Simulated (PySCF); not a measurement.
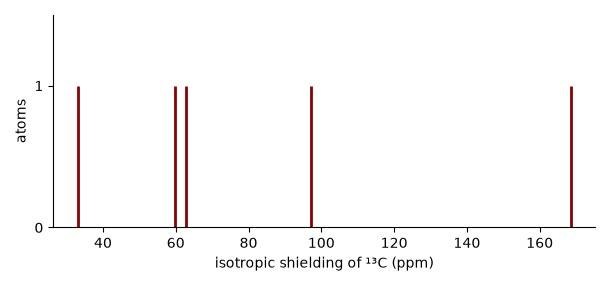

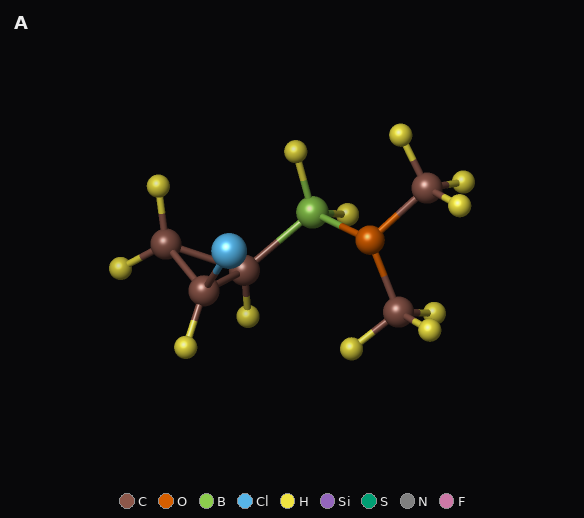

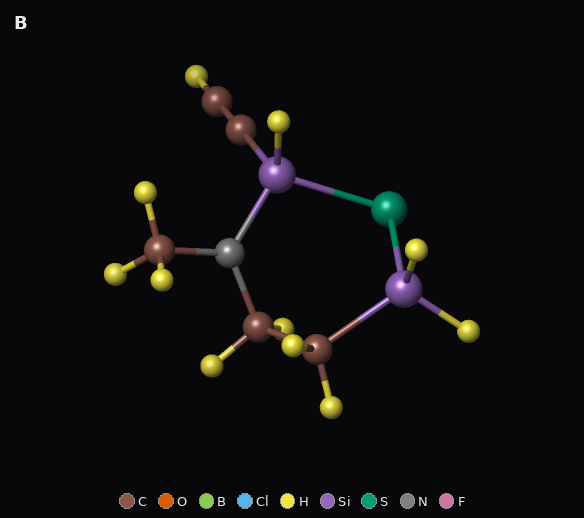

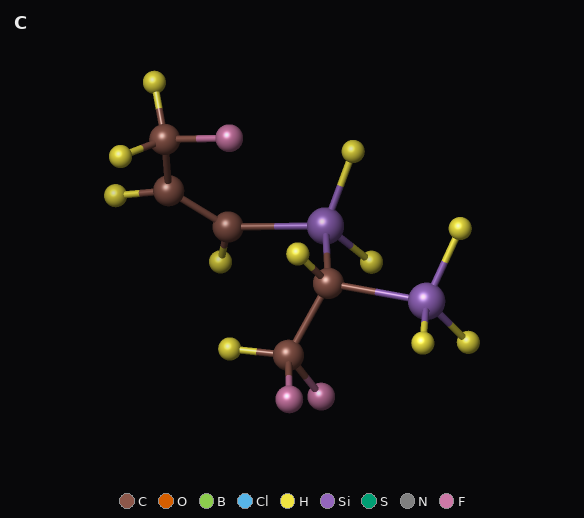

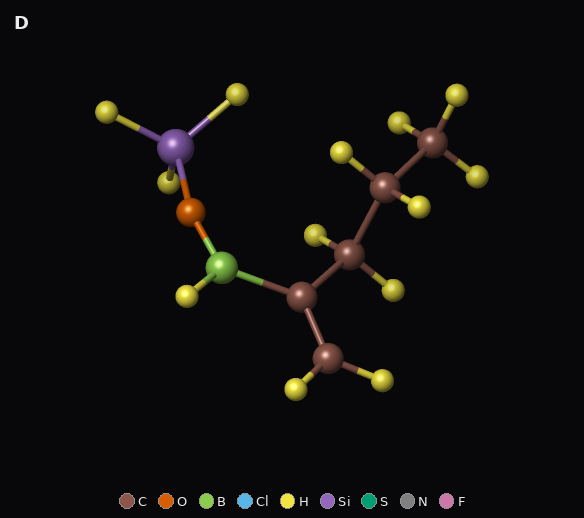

The sticks are computed shieldings of one of the molecules, for one fixed geometry (GFN2-xTB) with near-equal lines merged to their mean. Low shielding means a high chemical shift. Method: GIAO PBE0/pcSseg-1 NMR shielding, non-relativistic, gas phase (PySCF 2.14.0).

Match the spectrum to a structure.

C, `FC/C=C\[SiH2][C@H]([SiH3])C(F)F`. Its 5 C atoms give lines at 33.1, 59.9, 62.9, 97.1, 168.5 ppm.

The geometry is semi-empirical. Around B, Si such bond lengths and angles can be off by a tenth of an ångström or more and by several degrees, and values that hang on the shape move with them.

Run times: 4 timed runs behind this (PBE0/pcSseg-1 NMR shielding; inputs of 20 to 21 atoms) took 83 s to 2 min of wall time each, on one thread of Arm Neoverse N1. The hosts were shared with other jobs, which can slow a run.
